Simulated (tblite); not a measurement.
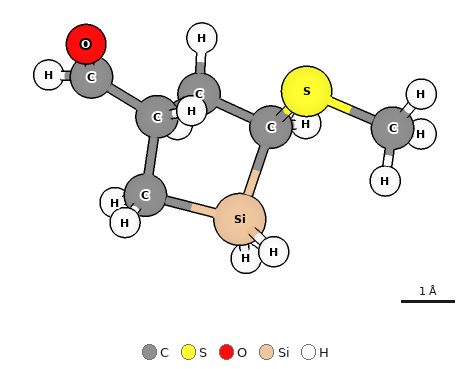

Figure 1. The input geometry (ball-and-stick view, seen at a tilt).

**Run report: C6H12OSSi, geometry relaxation (part 1 of 4)**

C6H12OSSi, computed with GFN2-xTB geometry optimisation, gas phase (tblite 0.8.0).

It belongs to a series of runs on one base structure; here: H on C replaced by SCH3.

**Log**
```
step      E/eV     max force
  0    -760.22859    3.770
  1    -760.42058    4.458
  2    -760.60532    0.666
  3    -760.69652    0.646
  4    -760.76967    0.697
  5    -760.80369    0.539
  6    -760.83423    0.378
  7    -760.85356    0.442
  8    -760.87495    0.396
  9    -760.89807    0.448
 10    -760.92189    0.389
 11    -760.94468    0.433
 12    -760.96648    0.458
 13    -760.98579    0.324
 14    -761.00234    0.362
 15    -761.01591    0.286
 16    -761.02907    0.397
 17    -761.04290    0.333
 18    -761.05522    0.342
 19    -761.06493    0.288
 20    -761.07232    0.178
 21    -761.07863    0.167
 22    -761.08571    0.280
 23    -761.09463    0.376
 24    -761.10565    0.365
 25    -761.11834    0.345
 26    -761.13092    0.329
 27    -761.14162    0.261
 28    -761.15014    0.249
 29    -761.15699    0.199
 30    -761.16355    0.192
 31    -761.16969    0.174
 32    -761.17386    0.185
 33    -761.17654    0.283
 34    -761.17931    0.144
 35    -761.18354    0.153
 36    -761.18651    0.186
 37    -761.18994    0.145
 38    -761.19223    0.100
 39    -761.19433    0.107
 40    -761.19642    0.130
 41    -761.19849    0.138
 42    -761.20022    0.097
 43    -761.20184    0.098
 44    -761.20395    0.138
 45    -761.20701    0.156
 46    -761.21044    0.169
 47    -761.21297    0.118
 48    -761.21472    0.094
 49    -761.21644    0.096
 50    -761.21856    0.100
 51    -761.22098    0.094
 52    -761.22296    0.096
 53    -761.22432    0.079
 54    -761.22541    0.087
 55    -761.22660    0.080
 56    -761.22791    0.084
 57    -761.22913    0.080
 58    -761.23016    0.075
 59    -761.23101    0.064
 60    -761.23177    0.096
 61    -761.23248    0.056
 62    -761.23350    0.064
 63    -761.23416    0.065
 64    -761.23502    0.064
 65    -761.23566    0.053
 66    -761.23633    0.060
 67    -761.23712    0.076
 68    -761.23808    0.084
 69    -761.23896    0.067
 70    -761.23968    0.067
 71    -761.24037    0.059
 72    -761.24127    0.081
 73    -761.24237    0.095
 74    -761.24346    0.087
 75    -761.24443    0.066
 76    -761.24527    0.068
 77    -761.24603    0.069
 78    -761.24661    0.055
 79    -761.24704    0.054
 80    -761.24740    0.063
 81    -761.24787    0.055
 82    -761.24832    0.046
 83    -761.24863    0.037
 84    -761.24879    0.037
 85    -761.24892    0.032
 86    -761.24907    0.031
 87    -761.24922    0.028
 88    -761.24936    0.030
 89    -761.24950    0.033
 90    -761.24970    0.038
 91    -761.24999    0.042
 92    -761.25032    0.045
 93    -761.25058    0.028
 94    -761.25075    0.033
 95    -761.25090    0.036
 96    -761.25110    0.042
 97    -761.25135    0.043
 98    -761.25157    0.031
 99    -761.25174    0.031
100    -761.25194    0.037
101    -761.25223    0.046
102    -761.25251    0.036
103    -761.25270    0.030
104    -761.25282    0.029
105    -761.25295    0.030
106    -761.25312    0.040
107    -761.25333    0.032
108    -761.25348    0.028
109    -761.25359    0.026
110    -761.25371    0.026
111    -761.25386    0.026
112    -761.25397    0.018
113    -761.25404    0.017
114    -761.25409    0.019
115    -761.25417    0.020
116    -761.25425    0.022
117    -761.25432    0.017
118    -761.25436    0.013
119    -761.25438    0.009
```

**Trajectory as extended XYZ (Å, eV, eV/Å), 39 of the 120 frames kept, from step=0 to step=119**
```
21
Properties=species:S:1:pos:R:3:forces:R:3 step=0 energy=-760.22859
C     3.2492    0.0500    0.7445    0.0660  -1.2400  -0.2620
S     1.6931    0.8219    0.1831    0.9510   1.6320   0.4310
C     0.7106   -0.2799   -0.8212   -0.2400  -1.1420  -0.8250
C    -0.5766    0.4236   -1.2660    0.4470  -0.7220  -0.2700
C    -1.2488    0.7046    0.0544   -0.1690  -0.1180   0.4910
C    -2.3296    1.7063   -0.0158    0.8760   2.8880   2.2600
O    -2.1818    2.7275    0.6764   -0.9910  -1.6160  -1.5160
C    -1.7195   -0.6698    0.5241    0.3720  -0.4030  -0.3220
Si   -0.0884   -1.6005    0.2455    0.0720  -0.8450   1.0470
H     3.9824    0.8151    1.0553   -0.6840  -0.3110  -0.3820
H     3.6252   -0.5598   -0.1069   -0.0040   0.4620   0.6450
H     3.0290   -0.6229    1.6004    0.1800   0.4080  -0.5000
H     1.2447   -0.7136   -1.6679    0.3460   0.4520  -0.0630
H    -0.3942    1.2781   -1.9133   -0.1070   0.0560   0.0520
H    -1.1932   -0.3706   -1.7539    0.4200   0.9040  -0.3930
H    -0.4557    1.0606    0.7736   -1.0930   0.1340  -0.5620
H    -3.2261    1.5933   -0.6302    0.0270  -0.3100  -0.1680
H    -2.4408   -1.0733   -0.2131   -0.1670   0.2960   0.8650
H    -2.0493   -0.6867    1.5633   -0.3690   0.0350  -0.3950
H    -0.2582   -2.7990   -0.5375   -0.0360  -0.4560  -0.1920
H     0.6190   -1.7879    1.5048    0.1010  -0.1020   0.0580
21
Properties=species:S:1:pos:R:3:forces:R:3 step=3 energy=-760.69652
C     3.2465    0.0184    0.7367   -0.3010   0.1470  -0.1420
S     1.7328    0.8826    0.1889    0.0720  -0.0400  -0.4350
C     0.7047   -0.3190   -0.8334    0.3370   0.0750   0.3240
C    -0.5575    0.4061   -1.2695    0.0190   0.1160   0.1520
C    -1.2581    0.6961    0.0612   -0.1200   0.0780  -0.1740
C    -2.3159    1.7423    0.0167   -0.1560   0.5500   0.3010
O    -2.2182    2.7522    0.6701   -0.3420  -0.2160  -0.3240
C    -1.7021   -0.6857    0.5201    0.0480  -0.0650   0.0690
Si   -0.0840   -1.6415    0.2825    0.1040  -0.2900  -0.0520
H     3.9474    0.7958    1.0349   -0.1130  -0.0220  -0.1210
H     3.6323   -0.5498   -0.0910    0.2050  -0.1910  -0.1920
H     3.0340   -0.6135    1.5856   -0.0950  -0.1960   0.1180
H     1.2709   -0.6946   -1.6798    0.3000   0.2250  -0.0100
H    -0.3978    1.2771   -1.9069    0.1130   0.0060   0.1590
H    -1.1785   -0.3311   -1.7822    0.0250   0.2490  -0.4940
H    -0.5013    1.0696    0.7539   -0.1320   0.1820   0.0820
H    -3.2109    1.5778   -0.6305    0.2880  -0.1440   0.0800
H    -2.4550   -1.0611   -0.1729   -0.2700   0.0060   0.3030
H    -2.0686   -0.6857    1.5416   -0.2310   0.0080  -0.0510
H    -0.2598   -2.8232   -0.5450   -0.0100  -0.3020   0.0020
H     0.6302   -1.7959    1.5184    0.2620  -0.1790   0.4040
21
Properties=species:S:1:pos:R:3:forces:R:3 step=6 energy=-760.83423
C     3.2214    0.0081    0.7178    0.1390  -0.1120  -0.0610
S     1.7538    0.9030    0.1397   -0.0410  -0.1000  -0.2080
C     0.7300   -0.3251   -0.8117   -0.1550   0.0470  -0.1120
C    -0.5456    0.4066   -1.2593    0.0010   0.0570  -0.0290
C    -1.2710    0.7019    0.0579    0.0890   0.0260   0.1720
C    -2.3275    1.7646    0.0301   -0.0070  -0.2390  -0.1670
O    -2.2666    2.7824    0.6617   -0.0780  -0.0530  -0.0330
C    -1.6940   -0.6948    0.5255   -0.1130   0.0730   0.0430
Si   -0.0669   -1.6829    0.2978    0.0360   0.1960   0.0040
H     3.9204    0.7867    1.0133   -0.0190   0.0130  -0.0180
H     3.6529   -0.5637   -0.0992   -0.0540  -0.0610   0.0280
H     3.0229   -0.6259    1.5823   -0.1630   0.0200  -0.1910
H     1.3128   -0.6594   -1.6776    0.0000   0.0940   0.2300
H    -0.3797    1.2827   -1.8834    0.2830   0.1800   0.1740
H    -1.1642   -0.2843   -1.8462    0.1280   0.0900  -0.0500
H    -0.5323    1.0934    0.7563    0.1390   0.0570   0.1430
H    -3.1840    1.5550   -0.6285   -0.2290  -0.0570  -0.1630
H    -2.4905   -1.0581   -0.1247   -0.0230  -0.0770  -0.0120
H    -2.0996   -0.6837    1.5316    0.0530   0.0270   0.1650
H    -0.2605   -2.8682   -0.5450    0.0560  -0.0410   0.1740
H     0.6592   -1.8213    1.5611   -0.0450  -0.1400  -0.0880
21
Properties=species:S:1:pos:R:3:forces:R:3 step=9 energy=-760.89807
C     3.2210   -0.0051    0.6970   -0.0410   0.0840  -0.0550
S     1.7616    0.8971    0.0850    0.2550   0.2700   0.2510
C     0.7221   -0.3190   -0.8097   -0.0870  -0.1380   0.0260
C    -0.5403    0.4223   -1.2545    0.0730   0.1580   0.0480
C    -1.2660    0.7090    0.0747   -0.0470  -0.0970  -0.1200
C    -2.3407    1.7513    0.0160   -0.1160  -0.1420  -0.1200
O    -2.3043    2.7737    0.6423   -0.0810   0.0080  -0.0190
C    -1.7048   -0.6891    0.5380    0.1280  -0.0560   0.0860
Si   -0.0579   -1.6758    0.3027   -0.2490  -0.0470   0.1080
H     3.9075    0.7852    1.0007   -0.0460  -0.1280  -0.0350
H     3.6587   -0.5859   -0.1060    0.0190  -0.0740  -0.0460
H     2.9896   -0.6332    1.5548   -0.1140   0.0220  -0.1190
H     1.3345   -0.6324   -1.6477   -0.0420  -0.2110  -0.2060
H    -0.3253    1.3149   -1.8422    0.1150   0.1440   0.1610
H    -1.1400   -0.2468   -1.8863    0.0220   0.1620   0.1190
H    -0.5258    1.1131    0.7802   -0.1190  -0.0810  -0.0890
H    -3.2002    1.5333   -0.6503    0.0290  -0.1120  -0.0510
H    -2.5101   -1.0674   -0.1028    0.1690   0.0840   0.0400
H    -2.1054   -0.6782    1.5524    0.1440   0.0320  -0.0120
H    -0.2508   -2.8937   -0.5140    0.0810   0.1690   0.2270
H     0.6675   -1.8563    1.5693   -0.0940  -0.0450  -0.1940
21
Properties=species:S:1:pos:R:3:forces:R:3 step=13 energy=-760.98579
C     3.2124   -0.0196    0.6511    0.0250  -0.0610   0.0380
S     1.8053    0.9312    0.0449   -0.2020  -0.1390  -0.0810
C     0.7205   -0.3218   -0.7977    0.2230   0.1690   0.0660
C    -0.5104    0.4707   -1.2360    0.0820  -0.0610   0.0440
C    -1.2722    0.7085    0.0783   -0.0240   0.0860  -0.0120
C    -2.3803    1.7137   -0.0174    0.0150   0.0780   0.0530
O    -2.3835    2.7458    0.5972   -0.1210  -0.0610  -0.0750
C    -1.6969   -0.6838    0.5672   -0.0160   0.1170  -0.0850
Si   -0.0833   -1.6670    0.3279    0.2950   0.0990  -0.0910
H     3.8944    0.7566    0.9800    0.2100  -0.1150   0.0720
H     3.6673   -0.6292   -0.1259   -0.0760   0.0980  -0.0530
H     2.9134   -0.6403    1.4894   -0.0010  -0.0370   0.0340
H     1.3392   -0.6444   -1.6392   -0.2620  -0.1830   0.0140
H    -0.2223    1.3962   -1.7408   -0.1000   0.0040   0.0940
H    -1.1026   -0.1456   -1.9205   -0.0440   0.1700   0.0120
H    -0.5495    1.1243    0.7920   -0.1140   0.0480  -0.0250
H    -3.2189    1.4692   -0.6987    0.0470  -0.1590  -0.0530
H    -2.5021   -1.0643   -0.0621   -0.0160  -0.0190  -0.0310
H    -2.0798   -0.6607    1.5856    0.0780   0.0600   0.0130
H    -0.2223   -2.9045   -0.4242   -0.0670  -0.1350  -0.1250
H     0.6627   -1.9181    1.5486    0.0690   0.0410   0.1900
21
Properties=species:S:1:pos:R:3:forces:R:3 step=16 energy=-761.02907
C     3.2085   -0.0300    0.6341    0.0680  -0.0070   0.0900
S     1.8124    0.9389    0.0239    0.1760   0.0010   0.0270
C     0.7444   -0.3082   -0.7832   -0.3310  -0.1420  -0.1670
C    -0.4848    0.4938   -1.2189   -0.1190   0.0990  -0.0150
C    -1.2797    0.7173    0.0738    0.0970   0.0250   0.1160
C    -2.4035    1.6980   -0.0352   -0.0130  -0.0800  -0.1350
O    -2.4440    2.7327    0.5685   -0.1330   0.0480  -0.0050
C    -1.6869   -0.6713    0.5720    0.0690  -0.0930  -0.0250
Si   -0.0624   -1.6569    0.3325    0.0780  -0.0690   0.0540
H     3.9161    0.7195    0.9793    0.0720  -0.1290   0.0560
H     3.6609   -0.6379   -0.1463   -0.1160   0.0720  -0.0350
H     2.8755   -0.6501    1.4612    0.0830  -0.0470   0.0090
H     1.3049   -0.6826   -1.6419   -0.0310  -0.0160   0.0170
H    -0.1859    1.4394   -1.6747   -0.0400   0.0310  -0.0130
H    -1.0901   -0.0677   -1.9343    0.0460  -0.0080  -0.0370
H    -0.5807    1.1381    0.7940    0.1040   0.1990   0.1890
H    -3.2171    1.4109   -0.7295   -0.0410  -0.0700  -0.0450
H    -2.4965   -1.0626   -0.0440   -0.0230  -0.0480  -0.0260
H    -2.0523   -0.6423    1.5990    0.0630   0.0380  -0.0680
H    -0.2163   -2.9211   -0.3934   -0.0330   0.0810  -0.0820
H     0.6687   -1.9410    1.5629    0.0230   0.1120   0.0950
21
Properties=species:S:1:pos:R:3:forces:R:3 step=19 energy=-761.06493
C     3.2140   -0.0438    0.6294   -0.0140  -0.0380  -0.0180
S     1.8371    0.9395    0.0017    0.0470  -0.0350  -0.0420
C     0.7298   -0.3082   -0.7890    0.0420  -0.0010   0.0570
C    -0.4772    0.5288   -1.2043   -0.0330   0.0560   0.0090
C    -1.2748    0.7321    0.0874   -0.0300   0.0090   0.0290
C    -2.4276    1.6771   -0.0636   -0.0620  -0.0040   0.1120
O    -2.5230    2.7160    0.5318   -0.1030  -0.1300  -0.1600
C    -1.6682   -0.6689    0.5728    0.0750   0.0030   0.0610
Si   -0.0340   -1.6558    0.3449   -0.2590  -0.0690   0.1050
H     3.9512    0.6670    0.9893   -0.0040  -0.0290   0.0520
H     3.6382   -0.6375   -0.1721    0.0190  -0.0890  -0.0400
H     2.8524   -0.6689    1.4375    0.1120  -0.1020   0.0620
H     1.2656   -0.7202   -1.6422    0.0760   0.1110  -0.1050
H    -0.1565    1.4867   -1.6142    0.0000   0.0470  -0.0860
H    -1.0740    0.0065   -1.9529   -0.0590  -0.0240  -0.0020
H    -0.5968    1.1798    0.8220   -0.0270   0.0430  -0.0020
H    -3.2206    1.3445   -0.7664    0.0550  -0.0130  -0.0090
H    -2.4912   -1.0675   -0.0300    0.1520   0.0450   0.0510
H    -2.0170   -0.6205    1.6035   -0.0130  -0.0720  -0.0230
H    -0.2152   -2.9251   -0.3772    0.0260   0.1520  -0.0260
H     0.6786   -1.9446    1.5914    0.0010   0.1420  -0.0260
21
Properties=species:S:1:pos:R:3:forces:R:3 step=22 energy=-761.08571
C     3.2190   -0.0589    0.6283    0.0390  -0.1160  -0.0220
S     1.8548    0.9333   -0.0111   -0.0560  -0.0700   0.0150
C     0.7233   -0.3104   -0.7894    0.0900   0.0710  -0.0030
C    -0.4778    0.5496   -1.1974    0.0750  -0.0750   0.0100
C    -1.2737    0.7409    0.0992   -0.0090   0.0360  -0.0310
C    -2.4462    1.6569   -0.0697   -0.0180  -0.0200  -0.0240
O    -2.5746    2.7032    0.5014   -0.0760   0.0260   0.0080
C    -1.6516   -0.6647    0.5807   -0.0890   0.1290   0.0730
Si   -0.0448   -1.6591    0.3620    0.1840   0.1840  -0.1030
H     3.9677    0.6352    1.0017   -0.0590  -0.0230  -0.0360
H     3.6281   -0.6468   -0.1874    0.0730  -0.0940   0.0500
H     2.8618   -0.6920    1.4352    0.0600  -0.0600  -0.0210
H     1.2535   -0.7212   -1.6540   -0.0280   0.1370   0.0480
H    -0.1482    1.5115   -1.6003   -0.0240  -0.0670  -0.0120
H    -1.0748    0.0368   -1.9578   -0.0290   0.0360   0.1020
H    -0.6073    1.2074    0.8357   -0.0490  -0.0190  -0.0660
H    -3.2161    1.3090   -0.7862   -0.0040  -0.1080  -0.0490
H    -2.4690   -1.0649   -0.0202    0.0160   0.0120  -0.0420
H    -2.0030   -0.6204    1.6048   -0.0860  -0.0460   0.1650
H    -0.2135   -2.9073   -0.3797   -0.0050  -0.0260  -0.0540
H     0.6834   -1.9214    1.6035   -0.0060   0.0910  -0.0110
21
Properties=species:S:1:pos:R:3:forces:R:3 step=25 energy=-761.11834
C     3.2327   -0.1091    0.6175    0.0160  -0.0510   0.0000
S     1.8838    0.9107   -0.0304    0.1710   0.0830   0.2880
C     0.7296   -0.2969   -0.7875   -0.1450   0.0710  -0.1250
C    -0.4656    0.5814   -1.1782   -0.1100   0.0490   0.0660
C    -1.2770    0.7657    0.1141   -0.0540   0.0360   0.0230
C    -2.4897    1.6189   -0.0903    0.0220   0.1490  -0.2190
O    -2.6931    2.6752    0.4401   -0.0410  -0.0900   0.0510
C    -1.6349   -0.6355    0.6139    0.0060  -0.1390   0.0030
Si   -0.0334   -1.6305    0.3736    0.2040   0.0430  -0.1120
H     3.9855    0.5699    1.0139   -0.0640  -0.0180  -0.1600
H     3.6286   -0.6904   -0.2085    0.1400  -0.0900   0.0780
H     2.8845   -0.7505    1.4224   -0.0670  -0.0450  -0.0790
H     1.2287   -0.6973   -1.6702    0.0440   0.0020  -0.0300
H    -0.1292    1.5489   -1.5686   -0.0200  -0.1140   0.0560
H    -1.0801    0.1057   -1.9487    0.0460  -0.0730   0.0930
H    -0.6374    1.2573    0.8498    0.0420   0.0820   0.0300
H    -3.2077    1.2152   -0.8345   -0.0240  -0.0990   0.0320
H    -2.4247   -1.0560   -0.0062   -0.1460   0.0200  -0.0080
H    -1.9930   -0.6268    1.6408   -0.0510   0.0980  -0.0180
H    -0.2081   -2.8755   -0.3854    0.0180   0.0580   0.0600
H     0.6915   -1.8635    1.6219    0.0160   0.0290  -0.0280
```

The GFN2-xTB geometry optimisation behind this (21 atoms in its input) took 1.9 s on one thread of Arm Neoverse N1, with a peak memory of 0.18 GiB. The host was shared with other jobs.
